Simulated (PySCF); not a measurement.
**C$_{8}$H$_{5}$F$_{3}$O (SMILES [O-][CH]c1ccc(C(F)(F)F)cc1) (charge −1, doublet): density, localisation and related maps**

Input

```
{"job": {"kind": "sp", "xc": "wB97X", "basis": "ma-def2-SVP", "d3": "d3bj", "grid": 2}, "charge": -1, "multiplicity": 2}
O      3.748833     1.195420    -0.197158
C      3.033386     0.187161    -0.367202
C      1.617506     0.111007    -0.203616
C      0.902438    -1.106898    -0.423911
C     -0.461389    -1.188754    -0.266123
C     -1.216191    -0.045758     0.120993
C     -2.663035    -0.168223     0.338383
F     -3.285986     1.017227     0.498961
F     -3.007420    -0.902583     1.446443
F     -3.314053    -0.803678    -0.676266
C     -0.523657     1.169170     0.348939
C      0.841877     1.250854     0.190140
H      3.511290    -0.780144    -0.680732
H      1.466149    -1.995955    -0.728343
H     -0.975539    -2.137634    -0.444661
H     -1.088822     2.055158     0.650020
H      1.371513     2.191384     0.360077
```

Run with:

```sh
OMP_NUM_THREADS=1 python redox_run.py task.json out
```

Geometry: PBE0-D3(BJ)/ma-def2-SVP.

Computed with DFT single point, gas phase, functional wB97X (PySCF 2.14.0, density-fitted response routines).

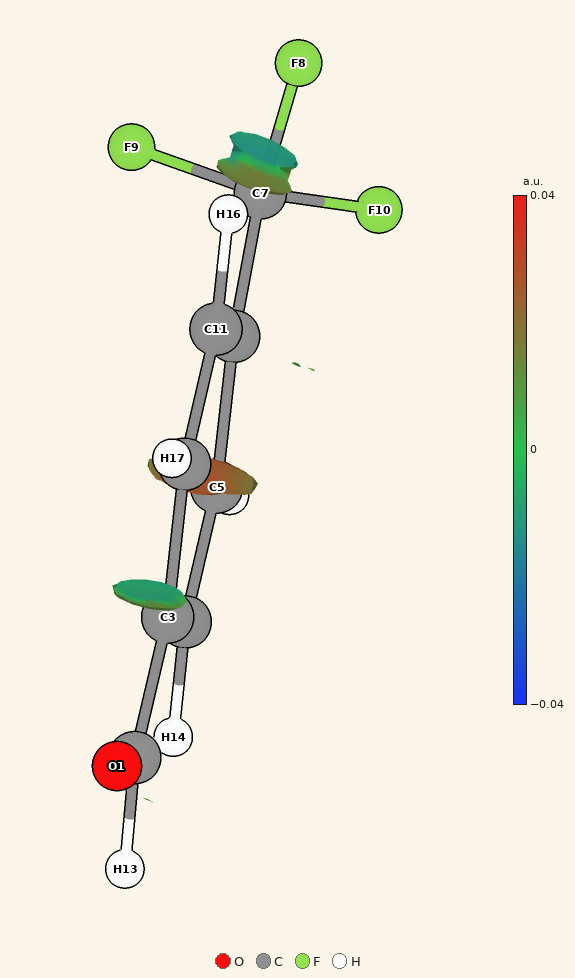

Figure 1. Non-covalent interaction (NCI) plot: the surface where the reduced density gradient is 0.5, for densities under 0.05 a.u., coloured by sign(λ₂)ρ; seen at an oblique angle.

> Identify the weak interactions.

Between F8 and C7 on one side and C11 and H16 on the other: a weak contact, attractive (blue-green) on one side and crowded (olive to red) on the other; near H17, O1 and C12: mostly steric crowding (olive to red); inside the ring or cage of C3, C4, C5, C6, C11 and C12: steric crowding (red).

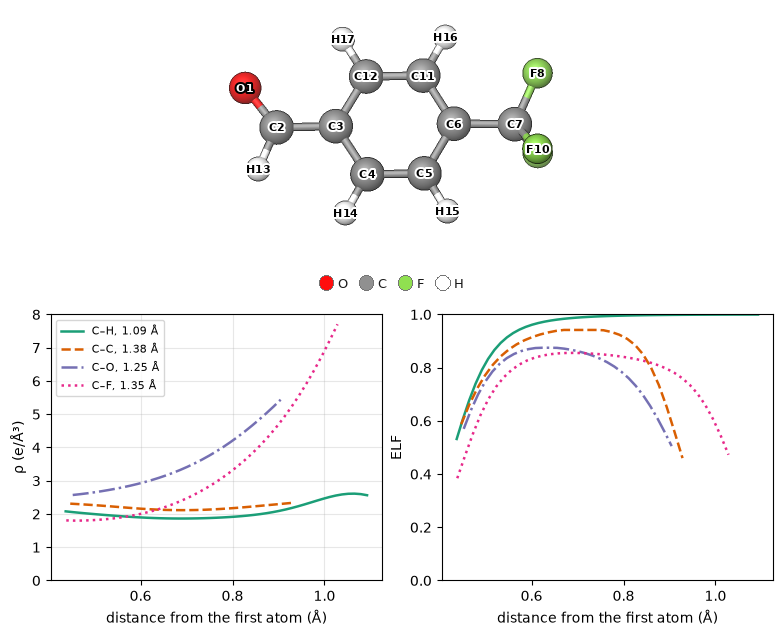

Figure 2. Electron density and electron localisation function along straight lines between neighbouring atoms. The curves leave out the atomic cores. The structure is drawn too.

> What kind of bonding do the profiles show?

C–H (1.09 Å): the density is about 1.9 e/Å³ at the midpoint; the ELF climbs to about 1 towards the hydrogen, as it does in any bond to H; an ordinary covalent bond to hydrogen.
C–C (1.38 Å): ρ at the midpoint is about 2.1 e/Å³; the ELF peaks at about 0.95 between the atoms; a covalent bond.
C–O (1.25 Å): ρ is about 3 e/Å³ halfway; the ELF peaks at about 0.85 between the atoms; a short, strongly polar bond.
C–F (1.35 Å): ρ at the midpoint is about 2.3 e/Å³, with its minimum of 1.8 e/Å³ about 0.5 Å from C; the ELF peaks at about 0.85 between the atoms: a polar covalent bond.

Timing: a run of the PySCF calculation behind this (17 atoms in its input) took 65 s (wall time) on one thread of Arm Neoverse V1, with a peak memory of 1.4 GiB. The host was shared with other jobs, which can slow a run.
